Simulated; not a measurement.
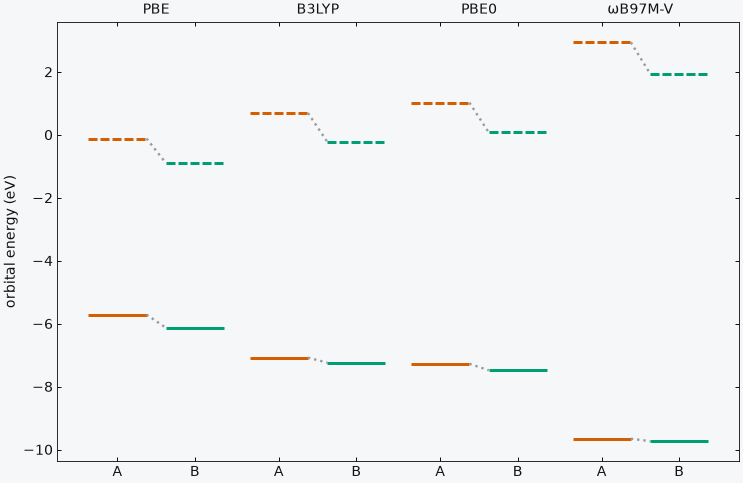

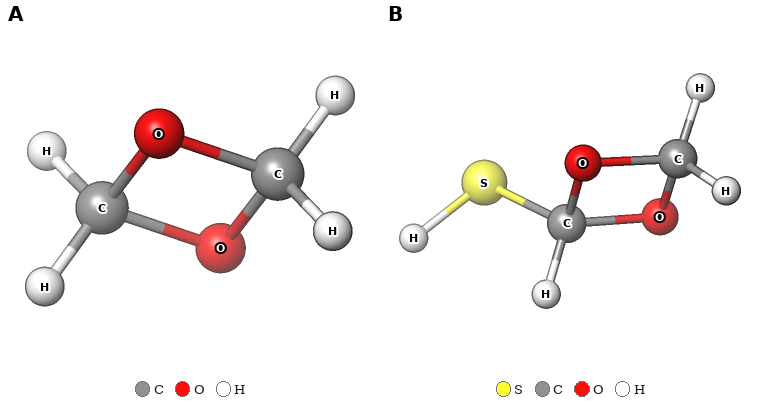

One change: A, C₂H₄O₂ (SMILES C1OCO1), becomes B, C₂H₄O₂S (SMILES SC1OCO1). H on C is replaced by SH. HOMO (solid) and LUMO (dashed) computed in def2-TZVPP at PBE0-D4/def2-TZVP geometries, both minima by their frequencies, gas phase. Empty levels above zero depend strongly on the basis.

Question: What does the change do to HOMO and LUMO?

Answer: PBE: the HOMO falls by 0.42 eV, the LUMO falls by 0.78 eV, and the separation goes from 5.59 to 5.23 eV. B3LYP: the HOMO falls by 0.16 eV, the LUMO falls by 0.92 eV, and the separation goes from 7.78 to 7.02 eV. PBE0: the HOMO falls by 0.21 eV, the LUMO falls by 0.95 eV, and the separation goes from 8.30 to 7.56 eV. ωB97M-V: the HOMO falls by 0.08 eV, the LUMO falls by 1.00 eV, and the separation goes from 12.60 to 11.67 eV.

Question: Do the functionals agree on the effect?

Answer: They agree on the direction for both levels; the HOMO shift lies between −0.42 and −0.08 eV and the LUMO shift between −1.00 and −0.78 eV, while the separations themselves differ by up to 7.0 eV between functionals.
